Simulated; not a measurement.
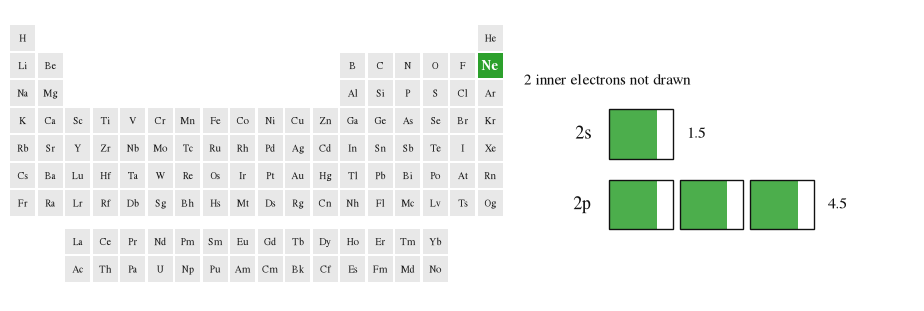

Figure 1. Left, the place of neon in the periodic table; right, the outer shells as the input fills them: a box for each of the 2l + 1 orbitals, shaded by the share of the shell that is filled, with the electron count at the right.

Run report: Ne²⁺, atomic calculation

- system: the neon ion Ne²⁺ in the configuration [He] 2s1.5 2p4.5 (2s: 1 up, 0.5 down, 2p: 3 up, 1.5 down).
- method: non-relativistic Kohn-Sham, r2SCAN, spin-polarised, spherical densities, point nucleus (the in-house radial solver)

## The input
```
Z 10
configuration [He] 2s1.5 2p4.5
relativity non-relativistic
functional r2scan,r2scan
spin polarised
nucleus point
```

Energies in input and log are in hartree, lengths in bohr.

Hardware: 1 CPU thread, shared host.

## The program's output
```
1s      1   1.0000         -32.64459702
2s      1   1.0000          -3.03487623
2p      1   3.0000          -2.13352998
1s      2   1.0000         -32.54872330
2s      2   0.5000          -2.80948968
2p      2   1.5000          -1.89998416
Etot -126.12855300452786
Ekin 125.89622303585479
Encl -292.08385912750424
Eh 51.26448093519336
Exc -11.20539784807178
err 1.7615011461550897e-07
it 11
```

## Orbitals

```csv
orbital,occupation,energy (eV),⟨r⟩ (bohr),outer maximum (bohr)
1s up,1,−888.305,0.1582,0.103
1s down,1,−885.696,0.1578,0.103
2s up,1,−82.583,0.8219,0.657
2s down,0.5,−76.450,0.8413,0.666
2p up,3,−58.056,0.8002,0.582
2p down,1.5,−51.701,0.8327,0.594
```

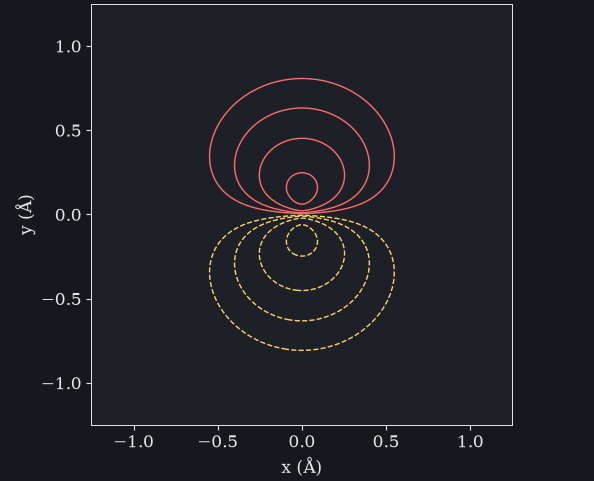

Figure 2. The 2p(y) orbital of up spin. In the xy plane through the nucleus, contours of ψ are drawn, solid for positive and dashed for negative values, each about twice the one before. (1 bohr = 0.529 Å.) The radial function comes from the spherical calculation and is multiplied by a real spherical harmonic; the overall sign is chosen so that the largest lobe of P(r) is positive. It has the nodal plane xz and no radial node. The maximum of P² lies at 0.582 bohr, ⟨r⟩ = 0.800 bohr, 90 % of the charge lies within 1.34 bohr, and the eigenvalue is −58.1 eV, with 3 electrons in the shell for this spin.

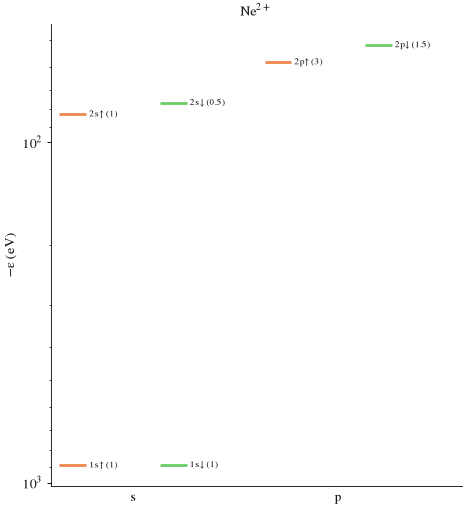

Figure 3. All occupied levels, on a logarithmic scale of binding energy, are drawn (occupations in brackets, up spins at the left of each column and down spins at the right). The highest occupied level is 2p down at −51.7 eV. From the top down the occupied levels run 2p down (−51.7 eV), 2p up (−58.1 eV), 2s down (−76.5 eV), 2s up (−82.6 eV), 1s down (−885.7 eV), 1s up (−888.3 eV). The largest exchange splitting (down less up) among the shells drawn in both spins is that of 2p, 6.36 eV.

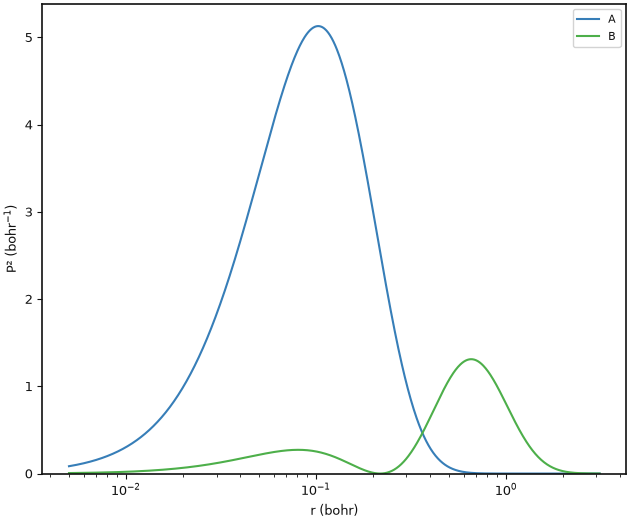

Figure 4. The radial probability densities P² of 2s up and 1s up. A is 1s up; B is 2s up. 1s up: outer maximum at 0.103 bohr, ⟨r⟩ = 0.158 bohr, 0 nodes, eigenvalue −888.3 eV; 2s up: outer maximum at 0.657 bohr, ⟨r⟩ = 0.822 bohr, 1 node, eigenvalue −82.6 eV.

## Summary

- outcome: converged
- total energy: −126.128553 hartree
- kinetic energy: 125.896223 hartree
- electron–nucleus energy: −292.083859 hartree
- Hartree energy: 51.264481 hartree
- exchange–correlation energy: −11.205398 hartree
- radius at density 0.001 e/bohr³: 2.38 bohr
- SCF iterations: 11

The run behind this needed 0.1 s of wall time on one thread (processor not recorded).
